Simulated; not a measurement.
# 71SiO₂–11Na₂O–11K₂O–7B₂O₃ (mol %) glass: pair distribution functions

A 71SiO₂–11Na₂O–11K₂O–7B₂O₃ (mol %) glass at 2.39 g/cm³. The cell comes from a melt at 3000 K, run with Guillot and Sator's pair potential (2007) with the boron terms of Wang and co-workers (2018) and cooled to 300 K at 20 K/ps. After that cell and atoms were relaxed with PBE, which took the density from 2.33 to 2.39 g/cm³. g(r) compares the number of pairs at each distance with that of a uniform spread of atoms; distances are smeared by 0.09 Å. Other pairs aren't drawn.

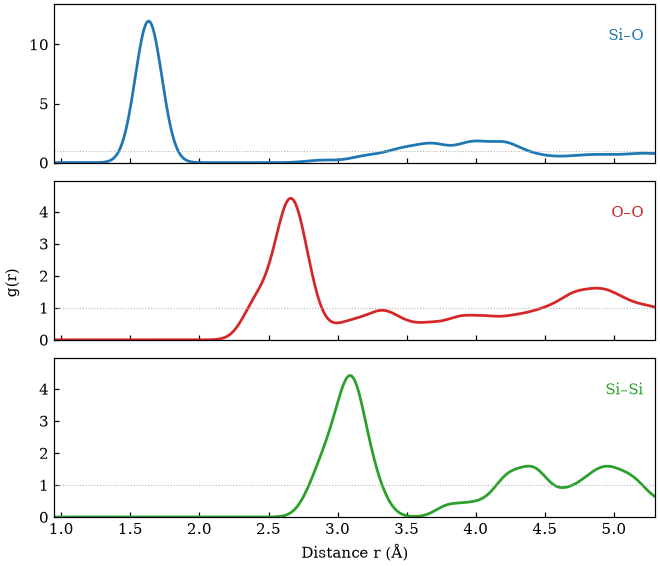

The Si–O bonds average 1.64 Å, with a spread of 0.03 Å, and no Si–O pair lies between 1.72 and 2.80 Å, so neighbours can be counted without a choice of cutoff: every Si atom has four. Beyond 5.3 Å, half the width of the box, the cell's own copies would show.

Values given without a source come from calculations.

Run time: 4.9 min on 4 threads of Intel Xeon Platinum 8488C (Sapphire Rapids), shared host (cell relaxation, PBE, K3Na3Si10B2O26, 88 atoms, k-mesh 1×1×1, cutoff 420 eV).
